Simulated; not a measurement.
# The 2H-WSTe bilayer (2H stacking) under a gate, part 3 of 4

Aim: charge, voltage and capacitance of the 2H-WSTe bilayer (2H stacking) in a field-effect set-up.

Plane-wave DFT, PBE-D3(BJ), built-in PAW (the session's first sound run).

So far. Step 7 (Gated layer, added electrons 10×10¹³ per cm²): Against the uncharged case this takes +8.12 V.

## Step 8: Gated layer, added electrons -1×10¹³ per cm²

File input.yaml:

```yaml
crystal:
  lattice:
    - [3.3250441343, 0.0, 0.0]
    - [-1.6625220671, 2.879572689, 0.0]
    - [0.0, 0.0, 50.4816557189]
  atoms:
    - { symbol: Te, position: [0.3333333333, 0.6666666667, 0.4021262716] }
    - { symbol: W, position: [0.0, 0.0, 0.4401568998] }
    - { symbol: S, position: [0.3333333333, 0.6666666667, 0.4696300471] }
    - { symbol: Te, position: [0.0, 0.0, 0.5303451407] }
    - { symbol: W, position: [0.3333333333, 0.6666666667, 0.568416366] }
    - { symbol: S, position: [0.0, 0.0, 0.5978737284] }
  periodic: [true, true, false]
  symmetry: { detect: true }
total_charge: 0.009575
kpoints:
  mp_grid: { grid: [48, 48, 1] }
  band_path:
    path: [[0, 0, 0], [0.5, 0, 0], [0.33333333, 0.33333333, 0], [0, 0, 0]]
    npoints: 16
hamiltonian:
  xc: pbe
  dispersion: d3bj
scf:
  occupations: { method: fermi_dirac, width: 0.02585 }
  convergence: { dr2_threshold: 1.0e-10 }
output:
  forces: true
  eigenvalues: true
  write_potential: true
  write_density: true
  volumetric_format: npy
external_charges:
  - { charge: 0, barrier: 10, axis: 3, height: 33.682, sigma: 0.25 }
  - { charge: -0.009575, axis: 3, height: 35.182, sigma: 0.5 }
```

Launch:

```console
> dft run input.yaml --threads 4 --pin off --max-ram 16384MiB --backend cpu --events-out ev --progress --plain --runs-dir out
```

Numbers of over 12 decimals in the logs are rounded to 6 here.

The log of the run:

```text
[...]
Crystal: 6 atoms, lattice volume = 483.347 Å³
Basis set: ecut = 420 eV, 9553 PW (Γ), exchange–correlation on 48×48×720 points (8 copies of the dense FFT grid, shifted against one another)
Bands: 44, of which v1, the nominal top of the filled ones, is band 36 counted from 1 (35 counted from 0)
Symmetry: 6 space group operations
[...]
k-points: 217 of 2304 (time reversal used)
[...]
--- Band table (eV; the first three rows and the last of 217) ---
  k-point 0: bands = [... 32 lower, -5.6316, -5.6316, -5.5283, -4.7368, -3.2545, -3.2545, -2.3589, -2.1503, ... 4 higher]
  k-point 1: bands = [... 32 lower, -5.6621, -5.6388, -5.5173, -4.7408, -3.2589, -3.2485, -2.3665, -2.1791, ... 4 higher]
  k-point 2: bands = [... 32 lower, -5.7310, -5.6594, -5.5081, -4.7527, -3.2700, -3.2318, -2.4278, -2.2187, ... 4 higher]
  k-point 216: bands = [... 32 lower, -8.0107, -6.9963, -6.2366, -5.0933, -4.5438, -3.6003, -3.3732, -2.6229, ... 4 higher]
[key lines of the parts left out:]
SCF converged after 22 iterations
Free energy (F): -36538.299889 eV
Fermi energy:    -4.731035 eV
```

It took 6.5 min on 4 threads of Arm Neoverse V1, shared host; peak memory 3 GiB; 26 min of CPU time.

Electronic bands along the path, in eV, zero at the Fermi level:

```tsv
point	band 33	band 34	band 35	band 36	band 37	band 38	band 39	band 40
Γ	-0.90	-0.90	-0.80	-0.01	1.48	1.48	2.37	2.58
M	-2.17	-1.90	-1.00	-0.71	0.88	1.06	1.99	2.21
K	-3.28	-2.27	-1.51	-0.36	0.19	1.13	1.36	2.11
Γ	-0.90	-0.90	-0.80	-0.01	1.48	1.48	2.37	2.58
```

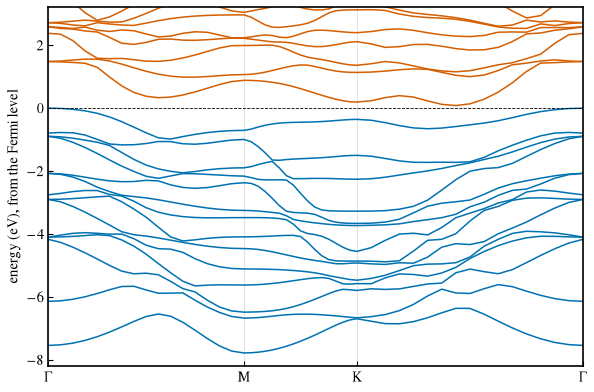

Electronic bands along the path; lines of filled and empty bands in two colours.

Against the uncharged case this takes -0.74 V.

## Step 9: Gated layer, added electrons -3×10¹³ per cm²

input.yaml: that of step 8 with these lines changed.

```diff
@@ -14,3 +14,3 @@
   symmetry: { detect: true }
-total_charge: 0.009575
+total_charge: 0.028724
 kpoints:
@@ -34,2 +34,2 @@
   - { charge: 0, barrier: 10, axis: 3, height: 33.682, sigma: 0.25 }
-  - { charge: -0.009575, axis: 3, height: 35.182, sigma: 0.5 }
+  - { charge: -0.028724, axis: 3, height: 35.182, sigma: 0.5 }
```

The log of the run:

```text
[...]
Crystal: 6 atoms, lattice volume = 483.347 Å³
Basis set: ecut = 420 eV, 9553 PW (Γ), exchange–correlation on 48×48×720 points (8 copies of the dense FFT grid, shifted against one another)
Bands: 44, of which v1, the nominal top of the filled ones, is band 36 counted from 1 (35 counted from 0)
Symmetry: 6 space group operations
[...]
k-points: 217 of 2304 (time reversal used)
[...]
--- Band table (eV; the first three rows and the last of 217) ---
  k-point 0: bands = [... 32 lower, -6.3516, -6.3516, -6.2451, -5.4262, -3.9790, -3.9790, -3.0837, -2.8750, ... 4 higher]
  k-point 1: bands = [... 32 lower, -6.3816, -6.3588, -6.2349, -5.4302, -3.9833, -3.9730, -3.0913, -2.9038, ... 4 higher]
  k-point 2: bands = [... 32 lower, -6.4501, -6.3795, -6.2267, -5.4423, -3.9945, -3.9562, -3.1526, -2.9434, ... 4 higher]
  k-point 216: bands = [... 32 lower, -8.7267, -7.7004, -6.9613, -5.8117, -5.2684, -4.3240, -4.0946, -3.3472, ... 4 higher]
[key lines of the parts left out:]
SCF converged after 23 iterations
Free energy (F): -36538.165896 eV
Fermi energy:    -5.460610 eV
```

The job ended after 6.5 min (4 threads; peak memory 3 GiB).

The electronic bands at the labelled points (eV, zero at the Fermi level):

```tsv
point	band 33	band 34	band 35	band 36	band 37	band 38	band 39	band 40
Γ	-0.89	-0.89	-0.78	0.03	1.48	1.48	2.38	2.59
M	-2.16	-1.90	-0.97	-0.70	0.88	1.07	1.99	2.22
K	-3.27	-2.24	-1.50	-0.35	0.19	1.14	1.37	2.11
Γ	-0.89	-0.89	-0.78	0.03	1.48	1.48	2.38	2.59
```

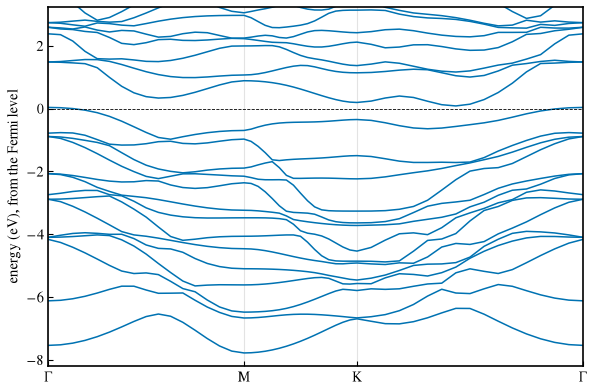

Electronic bands along the path.

Against the uncharged case this takes -2.20 V.

## Step 10: Gated layer, added electrons -6×10¹³ per cm²

input.yaml: that of step 9 with these lines changed.

```diff
@@ -14,3 +14,3 @@
   symmetry: { detect: true }
-total_charge: 0.028724
+total_charge: 0.057448
 kpoints:
@@ -29,2 +29,3 @@
   eigenvalues: true
+  dos: { projected: true, e_range: [-3, 3], de: 0.01 }
   write_potential: true
@@ -32,4 +33,5 @@
   volumetric_format: npy
+  elf: true
 external_charges:
   - { charge: 0, barrier: 10, axis: 3, height: 33.682, sigma: 0.25 }
-  - { charge: -0.028724, axis: 3, height: 35.182, sigma: 0.5 }
+  - { charge: -0.057448, axis: 3, height: 35.182, sigma: 0.5 }
```

The log of the run:

```text
[...]
Crystal: 6 atoms, lattice volume = 483.347 Å³
Basis set: ecut = 420 eV, 9553 PW (Γ), exchange–correlation on 48×48×720 points (8 copies of the dense FFT grid, shifted against one another)
Bands: 44, of which v1, the nominal top of the filled ones, is band 36 counted from 1 (35 counted from 0)
Symmetry: 6 space group operations
[...]
k-points: 217 of 2304 (time reversal used)
[...]
--- Band table (eV; the first three rows and the last of 217) ---
  k-point 0: bands = [... 32 lower, -7.4456, -7.4456, -7.3293, -6.4749, -5.0715, -5.0715, -4.1762, -3.9676, ... 4 higher]
  k-point 1: bands = [... 32 lower, -7.4743, -7.4528, -7.3207, -6.4790, -5.0758, -5.0655, -4.1838, -3.9963, ... 4 higher]
  k-point 2: bands = [... 32 lower, -7.5417, -7.4736, -7.3143, -6.4914, -5.0870, -5.0488, -4.2451, -4.0359, ... 4 higher]
  k-point 216: bands = [... 32 lower, -9.8103, -8.7697, -8.0538, -6.9031, -6.3610, -5.4158, -5.1906, -4.4395, ... 4 higher]
[key lines of the parts left out:]
SCF converged after 26 iterations
Free energy (F): -36537.916316 eV
Fermi energy:    -6.556619 eV
```

Wall time 7.8 min (4 threads); peak memory 3 GiB; 31 min of CPU time.

Against the uncharged case this takes -4.39 V.

## Step 11: Gated layer, added electrons -10×10¹³ per cm²

input.yaml: that of step 10 with these lines changed.

```diff
@@ -14,3 +14,3 @@
   symmetry: { detect: true }
-total_charge: 0.057448
+total_charge: 0.095747
 kpoints:
@@ -36,2 +36,2 @@
   - { charge: 0, barrier: 10, axis: 3, height: 33.682, sigma: 0.25 }
-  - { charge: -0.057448, axis: 3, height: 35.182, sigma: 0.5 }
+  - { charge: -0.095747, axis: 3, height: 35.182, sigma: 0.5 }
```

The log of the run:

```text
[...]
Crystal: 6 atoms, lattice volume = 483.347 Å³
Basis set: ecut = 420 eV, 9553 PW (Γ), exchange–correlation on 48×48×720 points (8 copies of the dense FFT grid, shifted against one another)
Bands: 44, of which v1, the nominal top of the filled ones, is band 36 counted from 1 (35 counted from 0)
Symmetry: 6 space group operations
[...]
k-points: 217 of 2304 (time reversal used)
[...]
--- Band table (eV; the first three rows and the last of 217) ---
  k-point 0: bands = [... 32 lower, -8.9219, -8.9219, -8.7921, -7.8914, -6.5434, -6.5434, -5.6485, -5.4397, ... 4 higher]
  k-point 1: bands = [... 32 lower, -8.9490, -8.9291, -8.7853, -7.8957, -6.5478, -6.5374, -5.6560, -5.4684, ... 4 higher]
  k-point 2: bands = [... 32 lower, -9.0148, -8.9500, -8.7813, -7.9088, -6.5590, -6.5207, -5.7172, -5.5081, ... 4 higher]
  k-point 216: bands = [... 32 lower, -11.2713, -10.2119, -9.5258, -8.3763, -7.8330, -6.8872, -6.6694, -5.9114, ... 4 higher]
[key lines of the parts left out:]
SCF converged after 27 iterations
Free energy (F): -36537.491958 eV
Fermi energy:    -8.039398 eV
```

It took 8 min on 4 threads; peak memory 3 GiB; 32 min of CPU time.

Against the uncharged case this takes -7.34 V.

## Step 12: The series together

This step: plane-wave DFT, PBE-D3(BJ), built-in PAW; charging by gates.

The potential behind each gate is read from every run and counted from the uncharged case.

Voltage on the gate against the layer's Fermi level, from the uncharged case. Table of gate voltage by added electrons:

```tsv
added electrons (10¹³ per cm²)	gate voltage (V)
-10.00	-7.34
-6.00	-4.39
-3.00	-2.20
-1.00	-0.743
0.00	0
1.00	0.832
3.00	2.55
6.00	5.05
10.00	8.12
```

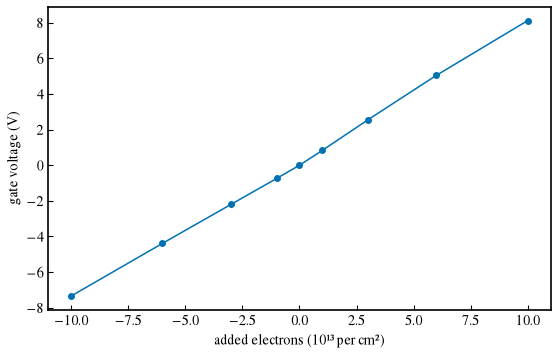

Gate voltage against added electrons.

Charge step over voltage step between neighbouring densities. Table of total capacitance by added electrons:

```tsv
added electrons (10¹³ per cm²)	total capacitance (µF/cm²)
-8.00	2.17
-4.50	2.20
-2.00	2.20
-0.50	2.16
0.50	1.93
2.00	1.86
4.50	1.93
8.00	2.09
```

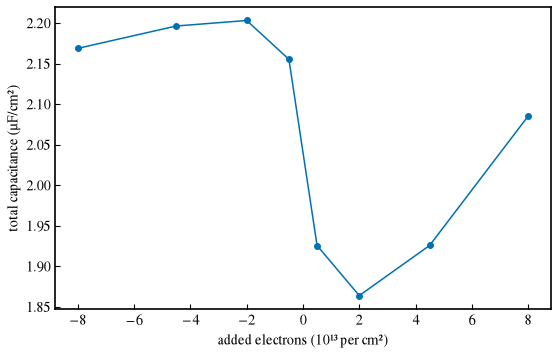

Total capacitance against added electrons.

Work function of the face away from the gate. Work function of the far face against added electrons:

```tsv
added electrons (1e13 /cm²)	work function of the far face (eV)
-10.00	3.11
-6.00	3.10
-3.00	3.10
-1.00	3.09
0.00	3.08
1.00	3.06
3.00	3.06
6.00	3.08
10.00	3.12
```

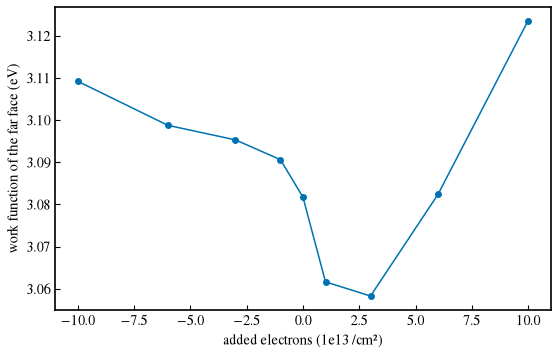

Work function of the far face, plotted against added electrons.

By hand: 10¹³ electrons per cm² are 0.001 e/Å², which by Gauss's law end a field of 0.181 V/Å. At 10×10¹³ holes per cm² the field towards a gate is 1.810 V/Å, which over the 5 Å from the outer atoms would drop 9.05 V; the run needs 7.34 V.

## Step 13: Varying the input: basis.ecutrho_ratio = 9

This step: plane-wave DFT, PBE-D3(BJ), built-in PAW.

A run with a changed input: it repeats the earlier run at 1 × 10¹³ added electrons per cm² with basis.ecutrho_ratio to 9.

input.yaml: that of step 11 with these lines changed.

```diff
@@ -14,3 +14,3 @@
   symmetry: { detect: true }
-total_charge: 0.095747
+total_charge: -0.009575
 kpoints:
@@ -29,3 +29,2 @@
   eigenvalues: true
-  dos: { projected: true, e_range: [-3, 3], de: 0.01 }
   write_potential: true
@@ -33,5 +32,6 @@
   volumetric_format: npy
-  elf: true
 external_charges:
   - { charge: 0, barrier: 10, axis: 3, height: 33.682, sigma: 0.25 }
-  - { charge: -0.095747, axis: 3, height: 35.182, sigma: 0.5 }
+  - { charge: 0.009575, axis: 3, height: 35.182, sigma: 0.5 }
+basis:
+  ecutrho_ratio: 9
```

The log of the run:

```text
[...]
Crystal: 6 atoms, lattice volume = 483.347 Å³
Basis set: ecut = 420 eV, 9553 PW (Γ), exchange–correlation on 72×72×1024 points (8 copies of the dense FFT grid, shifted against one another)
Bands: 44, of which v1, the nominal top of the filled ones, is band 36 counted from 1 (35 counted from 0)
Symmetry: 6 space group operations
[...]
k-points: 217 of 2304 (time reversal used)
[...]
SCF iter   1: F=—  HF=-36539.361657 eV  |F-HF|=—  |Δ(HF+E_count)|=         —  Δρ=1.86e-2  dr2=7.14e0  ethr=3.10e-3  ⟨swp⟩=21.8  Hψ=77331  notcnv=0
[...]
SCF iter  26: F=-36538.407369 eV  HF=-36538.407369 eV  |F-HF|=1.53e-10  |Δ(HF+E_count)|=  1.46e-11  Δρ=8.16e-9  dr2=2.40e-12  ethr=1.00e-12  ⟨swp⟩=12.6  Hψ=62027  notcnv=0
SCF 1 converged in 26 iterations: F = -36538.407369 eV  dr2 = 2.40e-12
[...]
SCF converged after 26 iterations
[...]
Free energy (F): -36538.407369 eV
[...]
Internal energy: -36538.406484 eV  (E = F + TS)
E sigma→0 (E₀):  -36538.406926 eV
Entropy (-TS):   -0.000884 eV (-0.147 meV/atom)
Fermi energy:    -3.928785 eV
[...]
--- Forces (eV/Å), atoms and charges each counted from 1 ---
  atom   1  Te     0.00000000    -0.00000000    -0.00100027
  atom   2  W     -0.00000000     0.00000000    -0.00188015
  atom   3  S      0.00000000     0.00000000     0.00131102
  atom   4  Te    -0.00000000     0.00000000     0.00401060
  atom   5  W      0.00000000    -0.00000000    -0.02904990
  atom   6  S     -0.00000000     0.00000000     0.02254640
  external charge   1     0.00000000     0.00000000     0.00492899
  external charge   2     0.00000000     0.00000000    -0.00086607
  max |Σ_I F_I| component, the external charges' with the atoms': 6.11e-7 eV/Å
--- Band table (eV; the first three rows and the last of 217) ---
  k-point 0: bands = [... 32 lower, -4.9583, -4.9583, -4.7965, -4.0940, -2.4937, -2.4937, -1.5882, -1.3826, ... 4 higher]
  k-point 1: bands = [... 32 lower, -4.9837, -4.9654, -4.7899, -4.0982, -2.4981, -2.4876, -1.5960, -1.4109, ... 4 higher]
  k-point 2: bands = [... 32 lower, -5.0473, -4.9860, -4.7840, -4.1107, -2.5095, -2.4709, -1.6587, -1.4492, ... 4 higher]
  k-point 216: bands = [... 32 lower, -7.2943, -6.3333, -5.4706, -4.4180, -3.7782, -2.8444, -2.6990, -1.8611, ... 4 higher]
```

Wall time 7.3 min (4 threads); peak memory 3.4 GiB; 29 min of CPU time.

Numbers from this step:

- energy at zero smearing: -36538.4069 eV
- potential beyond the upper barrier and gate, less the barrier, from the Fermi level: 4.796 eV

The electronic bands at the labelled points (eV, zero at the Fermi level):

```tsv
point	band 33	band 34	band 35	band 36	band 37	band 38	band 39	band 40
Γ	-1.03	-1.03	-0.87	-0.17	1.44	1.44	2.34	2.55
M	-2.24	-1.94	-1.15	-0.84	0.84	1.03	1.93	2.10
K	-3.37	-2.40	-1.54	-0.49	0.15	1.08	1.23	2.07
Γ	-1.03	-1.03	-0.87	-0.17	1.44	1.44	2.34	2.55
```

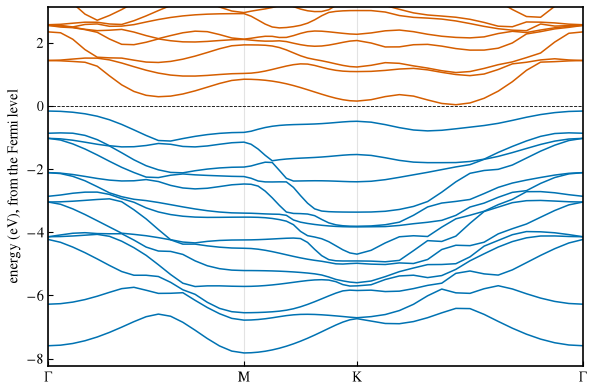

Electronic bands along the path; lines of filled and empty bands in two colours.

```tsv
quantity	this run	earlier run	difference
potential beyond the upper barrier and gate, less the barrier, from the Fermi level (eV)	4.796	4.796	1.7e-4
```

Nothing in the table moves by 0.01 in its unit. The run took 26 SCF cycles against 25.

The path shows an indirect gap of 0.20 eV (valence top at Γ, conduction bottom between K and Γ). The least direct gap is 0.64 eV.

(Part 3 of 4 ends here.)

[Logs are printed without paths, hosts, clocks, repeated set-up lines and the standing remarks that a program may print on its own settings, such as how far it seeks lower states.]

[Hosts, paths, dates, database ids (printed as entryN), source tags and the programs' standing remarks are cut or masked in the printed files.]

[Maps of the electrostatic potential energy from the program leave out the sawtooth potential of an applied field or a dipole correction, so their vacuum need not be flat; planar profiles and work functions include it.]
